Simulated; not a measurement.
**Run report: SiPH$_{5}$O$_{2}$, nudged elastic band**

System: SiPH$_{5}$O$_{2}$.
Method: RKS PBE/STO-3G.

One setting was made poor on purpose. It belongs to a series of runs on one base structure; here: band between the two ends.

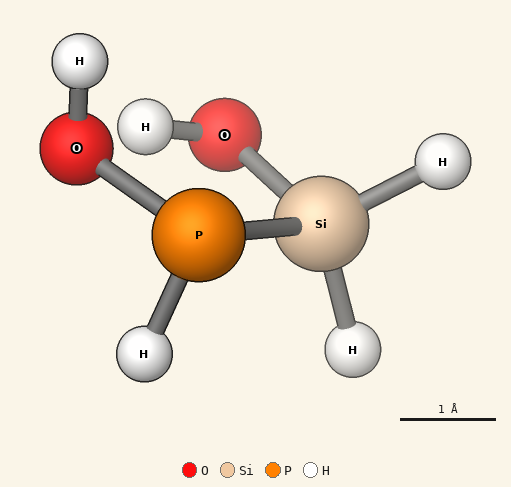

Fig. 1: The starting structure (ball-and-stick view, seen at a tilt). Bond lengths as drawn: H–O 1.04 to 1.08 Å, H–P 1.43 Å, H–Si 1.47 Å, O–P 1.81 Å, O–Si 1.72 Å and P–Si 2.28 Å.

Input:
```yaml
crystal:
  periodic: [false, false, false]
  atoms:
    - { symbol: O, position_ang: [-1.217255, 0.741746, -0.784419] }
    - { symbol: Si, position_ang: [0.436108, 1.020143, -0.412462] }
    - { symbol: P, position_ang: [0.885153, -0.803633, 0.877814] }
    - { symbol: O, position_ang: [-0.800037, -1.378022, 0.573118] }
    - { symbol: H, position_ang: [-1.313845, -0.206664, -0.28315] }
    - { symbol: H, position_ang: [0.642765, 2.266775, 0.330733] }
    - { symbol: H, position_ang: [1.305131, 1.107551, -1.592012] }
    - { symbol: H, position_ang: [1.383008, -1.555997, -0.230239] }
    - { symbol: H, position_ang: [-1.232529, -1.238199, 1.503616] }
basis:
  gaussian: { orbitals: STO-3G }
hamiltonian:
  xc: pbe
neb:
  order_check: false
  images: 7
  f_tol: 0.5
  max_iterations: 60
  final_atoms:
    - { symbol: O, position_ang: [-1.23423331, 0.86495996, -1.08273927] }
    - { symbol: Si, position_ang: [0.27563692, 1.17962592, -0.48668452] }
    - { symbol: P, position_ang: [0.2732568, -0.91907426, 0.60750394] }
    - { symbol: O, position_ang: [-1.25480559, -1.31246995, 0.0450775] }
    - { symbol: H, position_ang: [-1.42171873, -0.25106275, -0.5934554] }
    - { symbol: H, position_ang: [0.48512956, 2.21042145, 0.5406882] }
    - { symbol: H, position_ang: [1.44828692, 1.2129539, -1.37304308] }
    - { symbol: H, position_ang: [1.19609936, -1.97052176, 0.29184847] }
    - { symbol: H, position_ang: [0.32084707, -1.06113251, 2.03380316] }
  initial_path:
    images:
      - { positions_ang: [[-1.217255, 0.741746, -0.784419], [0.436108, 1.020143, -0.412462], [0.885153, -0.803633, 0.877814], [-0.800037, -1.378022, 0.573118], [-1.313845, -0.206664, -0.28315], [0.642765, 2.266775, 0.330733], [1.305131, 1.107551, -1.592012], [1.383008, -1.555997, -0.230239], [-1.232529, -1.238199, 1.503616]] }
      - { positions_ang: [[-1.15503724, 0.75654494, -0.90116951], [0.42891108, 1.02468928, -0.41847483], [0.77828172, -0.81043105, 0.85255402], [-0.8541291, -1.33843206, 0.63092252], [-1.37659596, -0.11756499, -0.43227612], [0.56078059, 2.26123373, 0.35900275], [1.37626353, 1.10775808, -1.53266377], [1.27582704, -1.58525824, -0.23516145], [-0.94580266, -1.34483969, 1.66026539]] }
      - { positions_ang: [[-1.09281948, 0.77134387, -1.01792001], [0.42171415, 1.02923556, -0.42448767], [0.67141045, -0.81722911, 0.82729404], [-0.90822119, -1.29884213, 0.68872705], [-1.43934691, -0.02846597, -0.58140224], [0.47879618, 2.25569246, 0.3872725], [1.44739605, 1.10796516, -1.47331555], [1.16864607, -1.61451947, -0.24008391], [-0.65907632, -1.45148038, 1.81691479]] }
      - { positions_ang: [[-1.03060172, 0.78614281, -1.13467052], [0.41451723, 1.03378184, -0.4305005], [0.56453917, -0.82402716, 0.80203406], [-0.96231329, -1.25925219, 0.74653157], [-1.50209787, 0.06063304, -0.73052837], [0.39681177, 2.25015119, 0.41554226], [1.51852858, 1.10817224, -1.41396732], [1.06146511, -1.64378071, -0.24500636], [-0.37234999, -1.55812107, 1.97356418]] }
      - { positions_ang: [[-0.96838396, 0.80094175, -1.25142102], [0.40732031, 1.03832812, -0.43651333], [0.45766789, -0.83082521, 0.77677408], [-1.01640538, -1.21966225, 0.80433609], [-1.56484882, 0.14973205, -0.87965449], [0.31482736, 2.24460992, 0.44381201], [1.58966111, 1.10837932, -1.35461909], [0.95428414, -1.67304194, -0.24992881], [-0.08562365, -1.66476175, 2.13021357]] }
      - { positions_ang: [[-1.0348463, 0.8169463, -1.20925058], [0.37439946, 1.07365257, -0.44905613], [0.41156512, -0.85288747, 0.73445655], [-1.07600544, -1.24286418, 0.61452144], [-1.5290663, 0.04953335, -0.80810472], [0.35740291, 2.2360628, 0.46803106], [1.55431756, 1.13452297, -1.35922509], [1.01473795, -1.7474119, -0.11448449], [0.01599403, -1.51385444, 2.10611097]] }
      - { positions_ang: [[-1.10130864, 0.83295085, -1.16708015], [0.34147862, 1.10897702, -0.46159893], [0.36546235, -0.87494974, 0.69213901], [-1.13560549, -1.2660661, 0.4247068], [-1.49328378, -0.05066535, -0.73655494], [0.39997846, 2.22751569, 0.49225011], [1.51897401, 1.16066661, -1.36383109], [1.07519175, -1.82178185, 0.02095983], [0.11761171, -1.36294713, 2.08200837]] }
      - { positions_ang: [[-1.16777098, 0.84895541, -1.12490971], [0.30855777, 1.14430147, -0.47414173], [0.31935957, -0.897012, 0.64982148], [-1.19520554, -1.28926803, 0.23489215], [-1.45750125, -0.15086405, -0.66500517], [0.44255401, 2.21896857, 0.51646915], [1.48363047, 1.18681026, -1.36843709], [1.13564556, -1.89615181, 0.15640415], [0.21922939, -1.21203982, 2.05790577]] }
      - { positions_ang: [[-1.23423331, 0.86495996, -1.08273927], [0.27563692, 1.17962592, -0.48668452], [0.2732568, -0.91907426, 0.60750394], [-1.25480559, -1.31246995, 0.0450775], [-1.42171873, -0.25106275, -0.5934554], [0.48512956, 2.21042145, 0.5406882], [1.44828692, 1.2129539, -1.37304308], [1.19609936, -1.97052176, 0.29184847], [0.32084707, -1.06113251, 2.03380316]] }
```

Command:
```bash
dft run input.yaml --threads 1 --pin off --max-ram 2048MiB --backend cpu --events-out ev --progress --plain --runs-dir out
```

Output:
```
Engine: dft, aarch64-unknown-linux-gnu
Functional definition: PBE
  parameter kappa = 0.804
  parameter beta = 0.06672455060314922
  exchange = pbe_x(kappa = kappa, mu = beta*pi^2/3)
  correlation = pbe_c(beta = beta)
448 factors; integrals over basis functions are off by at most 1.0e-5 eV
mean field evaluation 1: about -21071.5760 eV, gradient 3.0e1 eV
mean field evaluation 2: about -20990.9462 eV, gradient 1.5e2 eV
mean field evaluation 4: about -21074.6603 eV, gradient 7.9e0 eV
mean field evaluation 8: about -21074.8209 eV, gradient 1.8e-1 eV
mean field -21074.82104337 eV, -774.4853883170 hartree, gradient 4.9e-5 eV, S^2 0.000000; 0 other end points of the search recorded, 0 dependent functions left out
the calculation of the forces begins
reference -21074.82106345 eV, -774.4853890551 hartree; 25, 25 occupied and 8, 8 virtual orbitals, 448 factors
449 factors; integrals over basis functions are off by at most 9.6e-6 eV
mean field evaluation 16: about -21065.2425 eV, gradient 4.6e1 eV
mean field evaluation 32: about -21073.2141 eV, gradient 1.5e-5 eV
mean field -21073.21408736 eV, -774.4263337728 hartree, gradient 1.5e-5 eV, S^2 0.000000; 0 other end points of the search recorded, 0 dependent functions left out
[... from here on the field's lines of each further geometry are left out, up to the last ...]
NEB iter   1: max|band force component| = 1.145e1 eV/Å  barrier→ = 6.2011 eV  barrier← = 4.5941 eV  Δτ_max = 0.2000 Å  (304 SCF iters)
NEB iter   2: max|band force component| = 5.262e0 eV/Å  barrier→ = 4.2476 eV  barrier← = 2.6407 eV  Δτ_max = 0.2000 Å  (203 SCF iters)
NEB iter   3: max|band force component| = 7.254e0 eV/Å  barrier→ = 3.5296 eV  barrier← = 1.9227 eV  Δτ_max = 0.1016 Å  (212 SCF iters)
NEB iter   4: max|band force component| = 1.305e0 eV/Å  barrier→ = 3.2587 eV  barrier← = 1.6517 eV  Δτ_max = 0.2000 Å  (189 SCF iters)
NEB iter   5: max|band force component| = 2.112e0 eV/Å  barrier→ = 3.0412 eV  barrier← = 1.4342 eV  Δτ_max = 0.0992 Å  (201 SCF iters)
NEB iter   6: max|band force component| = 1.099e0 eV/Å  barrier→ = 2.9970 eV  barrier← = 1.3901 eV  Δτ_max = 0.0635 Å  (188 SCF iters)
NEB iter   7: max|band force component| = 9.521e-1 eV/Å  barrier→ = 2.9694 eV  barrier← = 1.3624 eV  Δτ_max = 0.0995 Å  (186 SCF iters)
NEB iter   8: max|band force component| = 5.226e-1 eV/Å  barrier→ = 3.0097 eV  barrier← = 1.4028 eV  Δτ_max = 0.0408 Å  (188 SCF iters)
the calculation of the forces begins
reference -21073.17084634 eV, -774.4247446949 hartree; 25, 25 occupied and 8, 8 virtual orbitals, 449 factors
449 factors; integrals over basis functions are off by at most 1.0e-5 eV
mean field -21071.81530502 eV, -774.3749294701 hartree, gradient 7.8e-6 eV, S^2 0.000000; 1 other end points of the search recorded, 0 dependent functions left out
the calculation of the forces begins
reference -21071.81532435 eV, -774.3749301806 hartree; 25, 25 occupied and 8, 8 virtual orbitals, 449 factors
NEB iter   9: max|band force component| = 2.732e-1 eV/Å  barrier→ = 3.0057 eV  barrier← = 1.3988 eV  CI = image 4  Δτ_max = 0.0000 Å  (366 SCF iters)
```

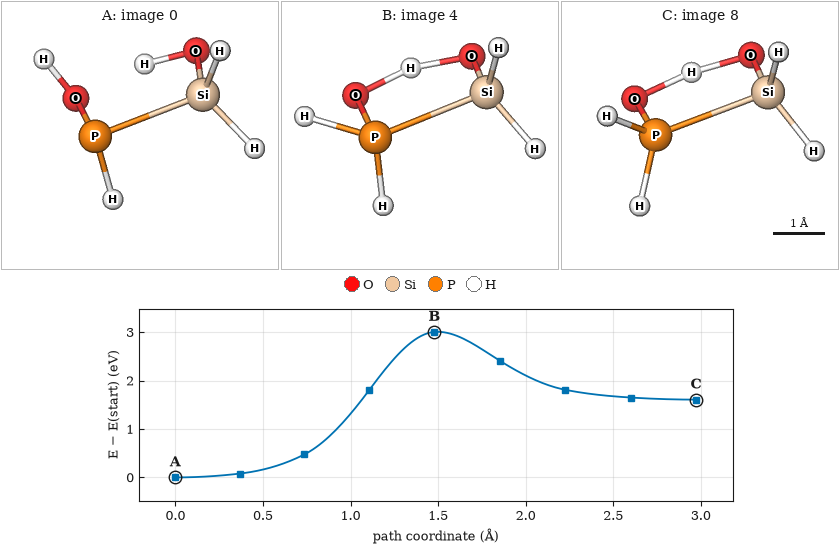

Fig. 2: Images of the last band (counted from 0; ball-and-stick, seen at a tilt) above the energy along the path; the line is a cubic interpolation that uses the forces. The highest image is number 4, 3.006 eV above the start and 1.399 eV above the end (the climbing image); the end lies 1.607 eV above the start. The path is 2.97 Å long. The band converged in 9 iterations.

```
Total energy: -21071.81532435 eV, -774.3749301806 hartree
Atom 0 at    -1.132525     0.790823    -1.023481 Å, force    -0.146156    -0.167888     0.048886 eV/Å
Atom 1 at     0.397447     1.164481    -0.495130 Å, force     0.221978     0.047803     0.130996 eV/Å
Atom 2 at     0.514737    -0.780319     0.850789 Å, force     0.110945     0.026249     0.049828 eV/Å
Atom 3 at    -1.171832    -1.173565     0.383139 Å, force     0.019209    -0.052069     0.052706 eV/Å
Atom 4 at    -1.379891    -0.197567    -0.331510 Å, force    -0.037124     0.096173    -0.066388 eV/Å
Atom 5 at     0.569315     2.353401     0.349951 Å, force    -0.009677    -0.056045    -0.025196 eV/Å
Atom 6 at     1.500423     1.128761    -1.462977 Å, force    -0.064480    -0.006911    -0.030706 eV/Å
Atom 7 at     1.201701    -1.729420     0.010244 Å, force     0.030078     0.019330    -0.015463 eV/Å
Atom 8 at    -0.410874    -1.602895     1.701974 Å, force    -0.124772     0.093358    -0.144662 eV/Å
Dipole moment:     0.468318    -0.037691     0.240953 e Å
this run last wrote the band of iteration 9 to [file]
```

The last band as extended XYZ (Å, eV, eV/Å):
```
9
Properties=species:S:1:pos:R:3:forces:R:3 image=0 energy=-21074.82104
O    -1.2173    0.7417   -0.7844    0.0000  -0.0005  -0.0005
Si    0.4361    1.0201   -0.4125   -0.0041   0.0034  -0.0041
P     0.8852   -0.8036    0.8778    0.0082   0.0028   0.0042
O    -0.8000   -1.3780    0.5731   -0.0072  -0.0033   0.0017
H    -1.3138   -0.2067   -0.2832    0.0054   0.0033   0.0011
H     0.6428    2.2668    0.3307    0.0000  -0.0027  -0.0005
H     1.3051    1.1076   -1.5920   -0.0008  -0.0005   0.0027
H     1.3830   -1.5560   -0.2302   -0.0007  -0.0016  -0.0020
H    -1.2325   -1.2382    1.5036   -0.0008  -0.0008  -0.0026
9
Properties=species:S:1:pos:R:3:forces:R:3 image=1 energy=-21074.74192
O    -1.1917    0.7520   -0.9071   -0.0273  -0.0366   0.0853
Si    0.4453    1.0285   -0.4482    0.0517  -0.0466   0.0406
P     0.8604   -0.7701    0.8738    0.1263  -0.0512   0.0441
O    -0.8348   -1.2985    0.6207    0.0919  -0.0805  -0.0628
H    -1.3758   -0.0958   -0.2823    0.0234  -0.0413   0.0456
H     0.6098    2.2748    0.3107    0.0052  -0.0385  -0.0024
H     1.3726    1.1302   -1.5786   -0.0783  -0.0028  -0.0513
H     1.3235   -1.5899   -0.2031    0.1182   0.1093  -0.0887
H    -1.1208   -1.4775    1.5971   -0.3113   0.1882  -0.0103
9
Properties=species:S:1:pos:R:3:forces:R:3 image=2 energy=-21074.34517
O    -1.1940    0.7643   -0.9740   -0.0553  -0.0210   0.0066
Si    0.4326    1.0638   -0.4734    0.1332  -0.2714   0.0851
P     0.7783   -0.7237    0.8520    0.8853   0.0677   0.1578
O    -0.9155   -1.2454    0.6519    0.6850  -0.1228   0.3601
H    -1.4013   -0.0630   -0.3357   -0.1131   0.2539  -0.0309
H     0.5853    2.3097    0.3017   -0.0646  -0.1818  -0.1062
H     1.4361    1.1322   -1.5378   -0.1951   0.0770  -0.1794
H     1.2443   -1.6672   -0.1185    0.2648   0.3511  -0.3836
H    -0.8774   -1.6171    1.6167   -1.5402  -0.1527   0.0905
9
Properties=species:S:1:pos:R:3:forces:R:3 image=3 energy=-21073.01341
O    -1.1792    0.7568   -0.9975   -0.2999  -0.5110   0.3257
Si    0.4164    1.1146   -0.4809    0.2284  -0.6814   0.3103
P     0.6429   -0.7273    0.8423    1.8982   0.8661  -0.1244
O    -1.0583   -1.2422    0.5647    1.5539  -0.9696   2.1534
H    -1.3797   -0.1196   -0.3457   -0.1066   1.0736  -0.5071
H     0.5740    2.3415    0.3266   -0.1015  -0.2066  -0.1775
H     1.4759    1.1296   -1.4928   -0.2105   0.1341  -0.2036
H     1.2109   -1.7111   -0.0302    0.1994   0.3377  -0.4627
H    -0.6144   -1.5886    1.5965   -3.1613  -0.0429  -1.3140
9
Properties=species:S:1:pos:R:3:forces:R:3 image=4 energy=-21071.81531
O    -1.1325    0.7908   -1.0235   -0.1462  -0.1679   0.0489
Si    0.3974    1.1645   -0.4951    0.2220   0.0478   0.1310
P     0.5147   -0.7803    0.8508    0.1109   0.0262   0.0498
O    -1.1718   -1.1736    0.3831    0.0192  -0.0521   0.0527
H    -1.3799   -0.1976   -0.3315   -0.0371   0.0962  -0.0664
H     0.5693    2.3534    0.3500   -0.0097  -0.0560  -0.0252
H     1.5004    1.1288   -1.4630   -0.0645  -0.0069  -0.0307
H     1.2017   -1.7294    0.0102    0.0301   0.0193  -0.0155
H    -0.4109   -1.6029    1.7020   -0.1248   0.0934  -0.1447
9
Properties=species:S:1:pos:R:3:forces:R:3 image=5 energy=-21072.40939
O    -1.1205    0.8311   -1.0662    0.0879   0.3458  -0.1361
Si    0.3666    1.2265   -0.5262   -0.0534   0.3941  -0.1510
P     0.3707   -0.8164    0.8287   -1.1402  -0.4033  -0.2081
O    -1.2365   -1.1600    0.2807   -0.3439   0.2688  -0.5958
H    -1.3873   -0.2565   -0.3792   -0.1303  -0.2411  -0.2972
H     0.5453    2.3760    0.3607    0.0946   0.0702   0.0922
H     1.5111    1.1376   -1.4424    0.0927  -0.0505   0.0867
H     1.2028   -1.7343    0.0749   -0.1081  -0.1627   0.3375
H    -0.1637   -1.6503    1.8519    1.5006  -0.2212   0.8717
9
Properties=species:S:1:pos:R:3:forces:R:3 image=6 energy=-21073.01038
O    -1.1381    0.8495   -1.1076   -0.0934   0.1253   0.0108
Si    0.3286    1.2558   -0.5318   -0.0129   0.0324   0.0009
P     0.2704   -0.8523    0.7798   -0.3632  -0.1801  -0.1735
O    -1.2807   -1.2109    0.1792   -0.0233  -0.0636  -0.1530
H    -1.4079   -0.2720   -0.4664   -0.0230   0.0636  -0.2335
H     0.5247    2.3901    0.3789    0.0229   0.0101   0.0541
H     1.5167    1.1439   -1.3944    0.0375  -0.0235   0.1032
H     1.1783   -1.7753    0.1492   -0.0702  -0.1310   0.1298
H     0.0965   -1.5752    1.9961    0.5257   0.1667   0.2613
9
Properties=species:S:1:pos:R:3:forces:R:3 image=7 energy=-21073.17083
O    -1.1817    0.8550   -1.1116   -0.1797   0.0294  -0.0020
Si    0.2933    1.2227   -0.5030    0.1045  -0.0484   0.0620
P     0.2581   -0.8858    0.6893   -0.0870  -0.0578  -0.0734
O    -1.2783   -1.2627    0.1036    0.0251   0.0271  -0.0381
H    -1.4157   -0.2585   -0.5480    0.0400  -0.0005  -0.0519
H     0.4887    2.3271    0.4476   -0.0134  -0.0264   0.0350
H     1.4962    1.1592   -1.3479    0.0088  -0.0039   0.0263
H     1.1736   -1.8761    0.2010    0.0210  -0.0679   0.0315
H     0.2546   -1.3273    2.0519    0.0807   0.1484   0.0106
9
Properties=species:S:1:pos:R:3:forces:R:3 image=8 energy=-21073.21409
O    -1.2342    0.8650   -1.0827   -0.0001  -0.0030   0.0017
Si    0.2756    1.1796   -0.4867    0.0041   0.0030   0.0007
P     0.2733   -0.9191    0.6075   -0.0008   0.0015  -0.0011
O    -1.2548   -1.3125    0.0451   -0.0010   0.0005  -0.0010
H    -1.4217   -0.2511   -0.5935    0.0017   0.0014   0.0001
H     0.4851    2.2104    0.5407   -0.0014  -0.0022  -0.0015
H     1.4483    1.2130   -1.3730   -0.0028  -0.0011   0.0009
H     1.1961   -1.9705    0.2918    0.0004  -0.0002  -0.0001
H     0.3208   -1.0611    2.0338   -0.0001   0.0000   0.0004
```

Key numbers:

- outcome: converged
- highest image above the start: 3.006 eV
- highest image above the end: 1.399 eV
- hardware: 1 thread of Arm Neoverse V2, 24 GiB of memory available, shared host
- wall time: 98 s
- peak memory: 0.088 GiB

Notes:

A deliberately poor setting: loose force. Whether the highest image is a saddle point, and of what order, was not checked.
